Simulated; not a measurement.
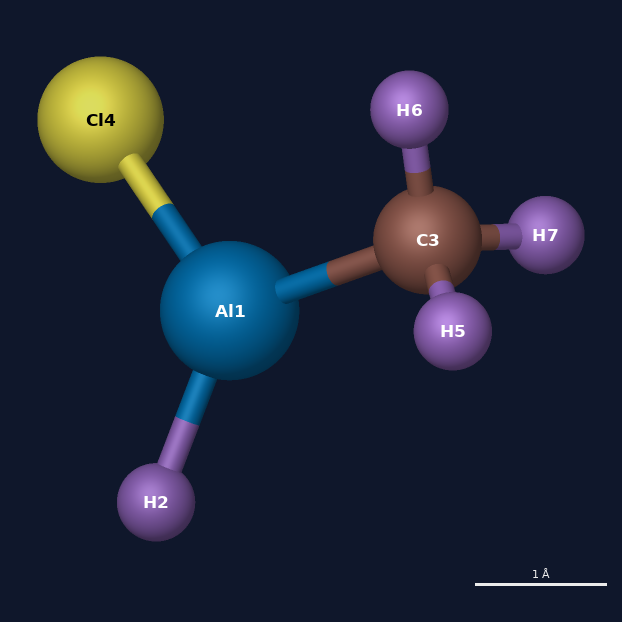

The atoms are numbered. The computed structure is the end point of a PBE0-D4/def2-TZVP optimisation.

### Describe the coordination of atom 3.

C3 has 4 neighbours (Al1 at 1.94, H5 at 1.09, H6 at 1.09, H7 at 1.10 Å); the arrangement is tetrahedral.

### Describe the coordination of atom 1.

Al1 has 3 neighbours (H2 at 1.58, C3 at 1.94, Cl4 at 2.11 Å); the arrangement is trigonal planar.

Cost: the PBE0-D4/def2-TZVP relaxation behind this (7 atoms in its input) needed 24 s of wall time on 4 threads of Intel Xeon at 2.5 GHz. The host was shared, so the time is rough. The program was a development build.
